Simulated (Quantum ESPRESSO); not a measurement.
# Band extrema and thermoelectric coefficients of KLiH2 (invented, alpha-NaFeO2 type), part 2 of 5

Wanted: the gap, valleys, effective masses and constant-relaxation-time transport of KLiH2 (invented, alpha-NaFeO2 type).

Quantum ESPRESSO 7.5; DFT LDA, scalar-relativistic, plane waves, GBRV ultrasoft pseudopotentials.

So far, gap on the ground-state mesh (eV): step 2 (a first look on a coarse mesh) 3.03.

## Step 3: Relaxing the structure

Gaps and masses hang on the geometry, which is therefore relaxed at this level first.

File relax.in:

```
&control
   calculation = 'vc-relax'
   prefix = 'x'
   outdir = './tmp'
   pseudo_dir = './pseudo'
   tprnfor = .true.
   tstress = .true.
   forc_conv_thr = 2.0d-05
   etot_conv_thr = 1.0d-07
   nstep = 40
/
&system
   ibrav = 0
   nat = 4
   ntyp = 3
   ecutwfc = 45.0
   ecutrho = 270.0
   occupations = 'fixed'
   nbnd = 9
/
&electrons
   conv_thr = 1.0d-11
   mixing_beta = 0.7
   electron_maxstep = 100
/
&ions
/
&cell
   press_conv_thr = 0.1
/
ATOMIC_SPECIES
 Li      6.9400  Li.upf
 K      39.0983  K.upf
 H       1.0080  H.upf
CELL_PARAMETERS angstrom
     1.746553942    1.008373389    5.704221000
    -1.746553942    1.008373389    5.704221000
     0.000000000   -2.016746778    5.704221000
ATOMIC_POSITIONS crystal
 Li     0.000000000   0.000000000   0.000000000
 K      0.500000000   0.500000000   0.500000000
 H      0.250000000   0.250000000   0.250000000
 H      0.750000000   0.750000000   0.750000000
K_POINTS automatic
 9 9 9 0 0 0
```

On the command line:

```
> OMP_NUM_THREADS=1 mpirun -n 4 pw.x -nk 4 -in relax.in > relax.out
```

Log:

```text
[banner, memory and clock lines left out]
Program PWSCF v.7.5

     Message from routine setup:
     using ibrav=0 with symmetry is DISCOURAGED, use correct ibrav instead

     G-vector sticks info

     bravais-lattice index     =            0
     lattice parameter (alat)  =      11.4333  a.u.
     unit-cell volume          =     406.7687 (a.u.)^3
     number of atoms/cell      =            4
     number of atomic types    =            3
     number of electrons       =        14.00
     number of Kohn-Sham states=            9
     kinetic-energy cutoff     =      45.0000  Ry
     charge density cutoff     =     270.0000  Ry
     scf convergence threshold =      1.0E-11
     mixing beta               =       0.7000
     number of iterations used =            8  plain     mixing
     energy convergence thresh.=      1.0E-07
     force convergence thresh. =      2.0E-05
     press convergence thresh. =      1.0E-01
     Exchange-correlation=  SLA  PZ   NOGX NOGC
                           (   1   1   0   0   0   0   0)
     nstep                     =           40

     celldm(1)=  11.433297  celldm(2)=   0.000000  celldm(3)=   0.000000
     celldm(4)=   0.000000  celldm(5)=   0.000000  celldm(6)=   0.000000

     crystal axes: (cart. coord. in units of alat)
               a(1) = (   0.288675   0.166667   0.942809 )
               a(2) = (  -0.288675   0.166667   0.942809 )
               a(3) = (   0.000000  -0.333333   0.942809 )

     reciprocal axes: (cart. coord. in units 2 pi/alat)
               b(1) = (  1.732051  1.000000  0.353553 )
               b(2) = ( -1.732051  1.000000  0.353553 )
               b(3) = (  0.000000 -2.000000  0.353553 )

     PseudoPot. # 1 for Li read from file:
     ./pseudo/Li.upf
     Pseudo is Ultrasoft, Zval =  3.0
     Using radial grid of  751 points,  5 beta functions with:
                l(1) =   0
                l(2) =   0
                l(3) =   0
                l(4) =   1
                l(5) =   1
     Q(r) pseudized with 10 coefficients,  rinner =    1.150   1.150   1.150

     PseudoPot. # 2 for K  read from file:
     ./pseudo/K.upf
     Pseudo is Ultrasoft + core correction, Zval =  9.0
     Using radial grid of  841 points,  6 beta functions with:
                l(1) =   0
                l(2) =   0
                l(3) =   1
                l(4) =   1
                l(5) =   2
                l(6) =   2
     Q(r) pseudized with  6 coefficients,  rinner =    1.500   1.500   1.500
                                                       1.500   1.500

     PseudoPot. # 3 for H  read from file:
     ./pseudo/H.upf
     Pseudo is Ultrasoft, Zval =  1.0
     Using radial grid of  615 points,  2 beta functions with:
                l(1) =   0
                l(2) =   0
     Q(r) pseudized with  8 coefficients,  rinner =    0.700

     atomic species   valence    mass     pseudopotential
     Li                3.00     6.94000     Li( 1.00)
     K                 9.00    39.09830     K ( 1.00)
     H                 1.00     1.00800     H ( 1.00)

     12 Sym. Ops., with inversion, found

   Cartesian axes

     site n.     atom                  positions (alat units)
         1        Li     tau(   1) = (   0.0000000   0.0000000   0.0000000  )
         2        K      tau(   2) = (   0.0000000   0.0000000   1.4142136  )
         3        H      tau(   3) = (   0.0000000   0.0000000   0.7071068  )
         4        H      tau(   4) = (   0.0000000  -0.0000000   2.1213203  )

     number of k points=    85
                       cart. coord. in units 2pi/alat
        k(    1) = (   0.0000000   0.0000000   0.0000000), wk =   0.0027435
        k(    2) = (   0.0000000  -0.2222222   0.0392837), wk =   0.0164609
        k(    3) = (   0.0000000  -0.4444444   0.0785674), wk =   0.0164609
        k(    4) = (   0.0000000  -0.6666666   0.1178511), wk =   0.0164609
        k(    5) = (   0.0000000  -0.8888888   0.1571348), wk =   0.0164609
        k(    6) = (  -0.1924501  -0.1111111   0.0785674), wk =   0.0164609
        k(    7) = (  -0.1924501  -0.3333333   0.1178511), wk =   0.0329218
        k(    8) = (  -0.1924501  -0.5555555   0.1571348), wk =   0.0329218
        k(    9) = (  -0.1924501  -0.7777777   0.1964186), wk =   0.0329218
        k(   10) = (  -0.1924501   1.0000000  -0.1178511), wk =   0.0329218
        k(   11) = (  -0.1924501   0.7777777  -0.0785674), wk =   0.0329218
        k(   12) = (  -0.1924501   0.5555555  -0.0392837), wk =   0.0329218
        k(   13) = (  -0.1924501   0.3333333  -0.0000000), wk =   0.0164609
        k(   14) = (  -0.3849002  -0.2222222   0.1571348), wk =   0.0164609
        k(   15) = (  -0.3849002  -0.4444444   0.1964186), wk =   0.0329218
        k(   16) = (  -0.3849002  -0.6666666   0.2357023), wk =   0.0329218
[...]
Dense  grid:    30591 G-vectors     FFT dimensions: (  60,  60,  60)

     Smooth grid:    16655 G-vectors     FFT dimensions: (  50,  50,  50)

     Initial potential from superposition of free atoms

     starting charge      13.0464, renormalised to      14.0000
     Starting wfcs are   15 randomized atomic wfcs

     per-process dynamical memory:    47.7 Mb

     Self-consistent Calculation

     iteration #  1     ecut=    45.00 Ry     beta= 0.70
     Davidson diagonalization with overlap
     ethr =  1.00E-02,  avg # of iterations =  3.4

     total energy              =     -73.39137307 Ry
     estimated scf accuracy    <       0.66571496 Ry

     iteration #  2     ecut=    45.00 Ry     beta= 0.70
     Davidson diagonalization with overlap
     ethr =  4.76E-03,  avg # of iterations =  2.0

     total energy              =     -73.58420807 Ry
     estimated scf accuracy    <       0.03107558 Ry

     iteration #  3     ecut=    45.00 Ry     beta= 0.70
     Davidson diagonalization with overlap
     ethr =  2.22E-04,  avg # of iterations =  9.1

     total energy              =     -73.59532210 Ry
     estimated scf accuracy    <       0.00349698 Ry

     iteration #  4     ecut=    45.00 Ry     beta= 0.70
     Davidson diagonalization with overlap
     ethr =  2.50E-05,  avg # of iterations =  7.0

     total energy              =     -73.59710218 Ry
     estimated scf accuracy    <       0.00004850 Ry

     iteration #  5     ecut=    45.00 Ry     beta= 0.70
     Davidson diagonalization with overlap
     ethr =  3.46E-07,  avg # of iterations = 10.3

     total energy              =     -73.59725537 Ry
     estimated scf accuracy    <       0.00001726 Ry

     iteration #  6     ecut=    45.00 Ry     beta= 0.70
     Davidson diagonalization with overlap
     ethr =  1.23E-07,  avg # of iterations =  3.1
[...]
c_bands:  1 eigenvalues not converged
     c_bands:  2 eigenvalues not converged
     c_bands:  1 eigenvalues not converged
     c_bands:  1 eigenvalues not converged
     c_bands:  1 eigenvalues not converged
[...]
total energy              =     -73.62012736 Ry
[...]
iteration # 15     ecut=    45.00 Ry     beta= 0.70
     Davidson diagonalization with overlap
     ethr =  3.89E-11,  avg # of iterations =  2.0

     total energy              =     -73.62012736 Ry
     estimated scf accuracy    <          8.3E-10 Ry

     iteration # 16     ecut=    45.00 Ry     beta= 0.70
     Davidson diagonalization with overlap
     ethr =  5.91E-12,  avg # of iterations =  5.9

     total energy              =     -73.62012736 Ry
     estimated scf accuracy    <          2.3E-09 Ry

     iteration # 17     ecut=    45.00 Ry     beta= 0.70
     Davidson diagonalization with overlap
     ethr =  5.91E-12,  avg # of iterations =  1.1

     total energy              =     -73.62012736 Ry
     estimated scf accuracy    <          1.4E-09 Ry

     iteration # 18     ecut=    45.00 Ry     beta= 0.70
     Davidson diagonalization with overlap
     ethr =  5.91E-12,  avg # of iterations =  2.4

     total energy              =     -73.62012736 Ry
     estimated scf accuracy    <          2.5E-10 Ry

     iteration # 19     ecut=    45.00 Ry     beta= 0.70
     Davidson diagonalization with overlap
     ethr =  1.82E-12,  avg # of iterations =  3.0

     total energy              =     -73.62012736 Ry
     estimated scf accuracy    <          1.2E-10 Ry

     iteration # 20     ecut=    45.00 Ry     beta= 0.70
     Davidson diagonalization with overlap
     ethr =  8.45E-13,  avg # of iterations =  4.9

     total energy              =     -73.62012736 Ry
     estimated scf accuracy    <          5.6E-11 Ry

     iteration # 21     ecut=    45.00 Ry     beta= 0.70
     Davidson diagonalization with overlap
     ethr =  4.02E-13,  avg # of iterations =  2.3

     total energy              =     -73.62012736 Ry
     estimated scf accuracy    <          2.7E-12 Ry

     iteration # 22     ecut=    45.00 Ry     beta= 0.70
     Davidson diagonalization with overlap
     ethr =  1.00E-13,  avg # of iterations =  3.6

     End of self-consistent calculation

          k = 0.0000 0.0000 0.0000 (  1847 PWs)   bands (ev):

[...]
k = 0.0000-0.4686 0.0793 (  1851 PWs)   bands (ev):

[...]
k = 0.0000-0.7029 0.1189 (  1849 PWs)   bands (ev):

[...]
k = 0.0000-0.9372 0.1585 (  1850 PWs)   bands (ev):

[...]
k =-0.4058 1.1715-0.0793 (  1844 PWs)   bands (ev):

[...]
k =-0.4058 0.9372-0.0396 (  1844 PWs)   bands (ev):

[...]
k =-0.4058 0.7029-0.0000 (  1849 PWs)   bands (ev):

[...]
k =-0.6087 1.2887-0.0396 (  1850 PWs)   bands (ev):

[...]
k =-0.6087 1.0544-0.0000 (  1843 PWs)   bands (ev):

[...]
k =-0.8116 1.4058-0.0000 (  1848 PWs)   bands (ev):

[...]
k = 0.0000-0.2343 0.1585 (  1858 PWs)   bands (ev):

[...]
k = 0.0000-0.4686 0.1981 (  1846 PWs)   bands (ev):

[...]
k =-0.2029 1.2887-0.0396 (  1851 PWs)   bands (ev):

[...]
k =-0.2029 1.0544-0.0000 (  1846 PWs)   bands (ev):

[...]
k =-0.6087-0.3515 0.3567 (  1847 PWs)   bands (ev):

[...]
k = 1.0146 0.1172-0.1981 (  1841 PWs)   bands (ev):

[...]
k = 0.8116 0.4686-0.1981 (  1844 PWs)   bands (ev):

[...]
k = 0.8116 0.2343-0.1585 (  1844 PWs)   bands (ev):

[...]
k = 0.6087 0.3515-0.1189 (  1840 PWs)   bands (ev):

[...]
k =-0.0000-0.0000 0.2378 (  1871 PWs)   bands (ev):

[...]
k =-0.0000-0.2343 0.2774 (  1856 PWs)   bands (ev):

[...]
k = 0.0000-0.4686 0.3170 (  1854 PWs)   bands (ev):

[...]
k = 0.0000 1.1715 0.0396 (  1841 PWs)   bands (ev):

[...]
k = 0.0000 0.9372 0.0793 (  1843 PWs)   bands (ev):

[...]
k =-0.2029-0.1172 0.3170 (  1867 PWs)   bands (ev):

[...]
k =-0.2029-0.3515 0.3567 (  1857 PWs)   bands (ev):

[...]
k =-0.4058-0.2343 0.3963 (  1851 PWs)   bands (ev):

[...]
k =-0.4058 1.6401 0.0793 (  1840 PWs)   bands (ev):

[...]
k =-0.4058 1.4058 0.1189 (  1853 PWs)   bands (ev):

[...]
k =-0.4058 1.1715 0.1585 (  1860 PWs)   bands (ev):

[...]
k = 1.2175 0.7029-0.2378 (  1851 PWs)   bands (ev):

[...]
k = 1.2175 0.4686-0.1981 (  1851 PWs)   bands (ev):

[...]
k = 1.0146 0.5858-0.1585 (  1849 PWs)   bands (ev):

[...]
k = 0.0000-0.0000 0.3567 (  1865 PWs)   bands (ev):

[...]
k = 0.0000-0.2343 0.3963 (  1860 PWs)   bands (ev):

[...]
k =-0.0000 1.6401 0.0793 (  1858 PWs)   bands (ev):

   -41.2967 -27.0717 -10.8411 -10.7250 -10.4156  -0.3103   0.9826   7.0629
     8.0627

          k =-0.0000 1.4058 0.1189 (  1844 PWs)   bands (ev):

   -41.2948 -27.0046 -11.2399 -10.6241 -10.5019   0.1654   1.6830   6.0682
     7.2723

          k =-0.2029-0.1172 0.4359 (  1867 PWs)   bands (ev):

   -41.2983 -27.1297 -10.8120 -10.4640 -10.3380  -0.6282   0.4059   6.6367
     8.9892

          k =-0.2029 1.7573 0.1189 (  1857 PWs)   bands (ev):

   -41.2972 -27.0894 -10.7524 -10.7157 -10.4075  -0.3455   0.7184   7.2368
     8.1479

          k =-0.2029 1.5230 0.1585 (  1848 PWs)   bands (ev):

   -41.2954 -27.0267 -11.0693 -10.6586 -10.5234   0.0441   1.3819   6.9068
     7.7441

          k = 1.4204 0.8201-0.1981 (  1854 PWs)   bands (ev):

   -41.2967 -27.0717 -10.8412 -10.7260 -10.4157  -0.2206   0.8670   7.1916
     8.1518

          k =-0.0000-0.0000 0.4756 (  1870 PWs)   bands (ev):

   -41.2990 -27.1523 -10.8465 -10.3068 -10.3068  -0.6655   0.0890   6.4194
     9.6718

          k =-0.0000 1.8744 0.1585 (  1860 PWs)   bands (ev):

   -41.2983 -27.1297 -10.8130 -10.4639 -10.3380  -0.5068   0.2520   6.7600
     8.9799

     highest occupied, lowest unoccupied level (ev):     2.2678    5.0934

!    total energy              =     -73.62012736 Ry
     estimated scf accuracy    <          5.7E-14 Ry

     The total energy is the sum of the following terms:
     one-electron contribution =     -33.50034371 Ry
     hartree contribution      =      18.11838556 Ry
     xc contribution           =     -13.50336431 Ry
     ewald contribution        =     -44.73480490 Ry

     convergence has been achieved in  22 iterations

     Forces acting on atoms (cartesian axes, Ry/au):

     atom    1 type  1   force =    -0.00000000   -0.00000000   -0.00000000
     atom    2 type  2   force =     0.00000000    0.00000000    0.00000000
     atom    3 type  3   force =     0.00000000    0.00000000    0.00000261
     atom    4 type  3   force =    -0.00000000    0.00000000   -0.00000261

     Total force =     0.000004     Total SCF correction =     0.000000

     Computing stress (Cartesian axis) and pressure

          total   stress  (Ry/bohr**3)                   (kbar)     P=       -1.55
  -0.00001165  -0.00000000  -0.00000000           -1.71       -0.00       -0.00
  -0.00000000  -0.00001165   0.00000000           -0.00       -1.71        0.00
  -0.00000000  -0.00000000  -0.00000826           -0.00       -0.00       -1.22

     XML data file, charge density, pseudopotentials, collected wavefunctions
```

It took 5.6 min on 4 MPI ranks of Arm Neoverse V2, shared host; peak memory 0.09 GiB; 22 min of CPU time.

Relaxation path:

| step | energy less that of the first step (eV) | largest force (eV/Å) | volume (Å³) |
| --- | --- | --- | --- |
| 1 | 0.0000 | 0.8499 | 60.28 |
| 2 | -0.0293 | 0.8024 | 60.24 |
| 3 | -0.0597 | 0.7508 | 60.18 |
| 4 | -0.1022 | 0.6751 | 60.00 |
| 5 | -0.1587 | 0.5626 | 59.64 |
| 6 | -0.2269 | 0.3936 | 58.94 |
| 7 | -0.2900 | 0.1366 | 57.64 |
| 8 | -0.3057 | 0.0569 | 56.32 |
| 9 | -0.3079 | 0.0532 | 55.99 |
| 10 | -0.3106 | 0.0434 | 55.50 |
| 11 | -0.3135 | 0.0269 | 54.77 |
| 12 | -0.3150 | 0.0025 | 53.75 |
| 13 | -0.3150 | 0.0031 | 53.78 |
| 14 | -0.3151 | 0.0032 | 53.79 |
| 15 | -0.3151 | 0.0027 | 53.80 |
| 16 | -0.3151 | 0.0010 | 53.77 |
| 17 | -0.3151 | 0.0003 | 53.76 |
| 18 | -0.3151 | 0.0001 | 53.75 |
| 19 | -0.3111 | 0.0001 | 53.75 |

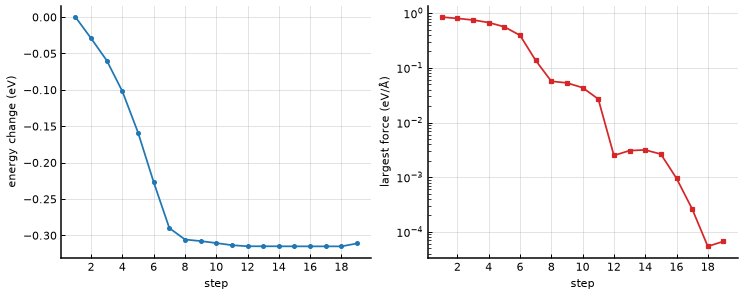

Energy and largest force along the relaxation.

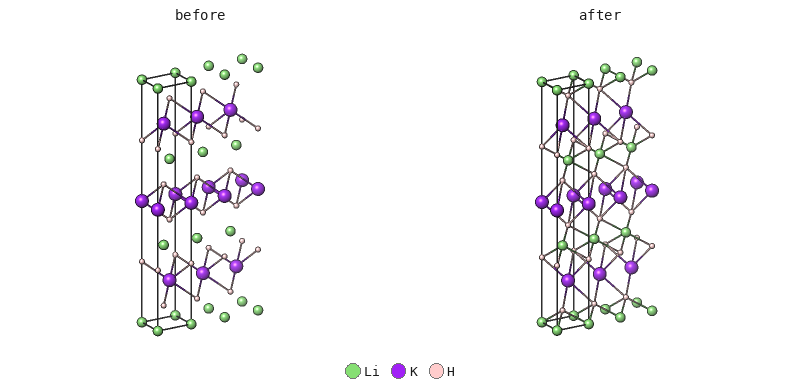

The structure before and after the relaxation, drawn at the same scale. Bonds to atoms that aren't drawn are left out.

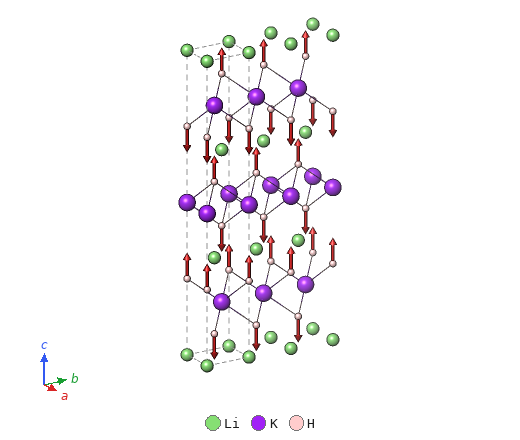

Displacements in the relaxation, exaggerated, measured against the changing cell; the longest in the cell stands for 0.33 Å. Bonds to atoms that aren't drawn are left out. 1×3×1 conventional cells are drawn. Some periodic images of atoms are drawn too.

| conventional cell, symmetrised | before | after | change |
| --- | --- | --- | --- |
| a (Å) | 3.493 | 3.313 | -5.2 % |
| b (Å) | 3.493 | 3.313 | -5.2 % |
| c (Å) | 17.113 | 16.963 | -0.9 % |
| volume (Å³/atom) | 15.07 | 13.44 | -10.8 % |

The atoms that moved most (Å, as changes of fractional coordinates times the final cell):

| atom | dx | dy | dz | length |
| --- | --- | --- | --- | --- |
| H3 | 0.000 | 0.000 | 0.335 | 0.335 |
| H4 | 0.000 | 0.000 | -0.335 | 0.335 |

Final coordinates:

```xyz
4
Lattice="1.6565 0.9564 5.6544 -1.6565 0.9564 5.6544 0.0000 -1.9128 5.6544" Properties=species:S:1:pos:R:3 pbc="T T T"
Li    0.0000    0.0000    0.0000
K     0.0000    0.0000    8.4816
H     0.0000    0.0000    4.5757
H     0.0000    0.0000   12.3875
```

Numbers from this step:

| Quantity | Value |
| --- | --- |
| free energy | -1001.6529 eV |
| energy per atom | -250.4132 eV |
| volume per atom | 13.44 Å³ |
| pressure | -0.1547 GPa |
| gap on the ground-state mesh | 2.826 eV |

The relaxation ends with a largest force of 6.7e-5 eV/Å.

(Continued in part 3 of 5.)

[Launcher and loader lines and one remark on files are left out of these logs.]

[Logs are printed without paths, hosts, clocks, repeated set-up lines and the standing remarks that a program may print on its own settings, such as how far it seeks lower states.]

[Hosts, paths, dates, database ids (printed as entryN), source tags and the programs' standing remarks are cut or masked in the printed files.]
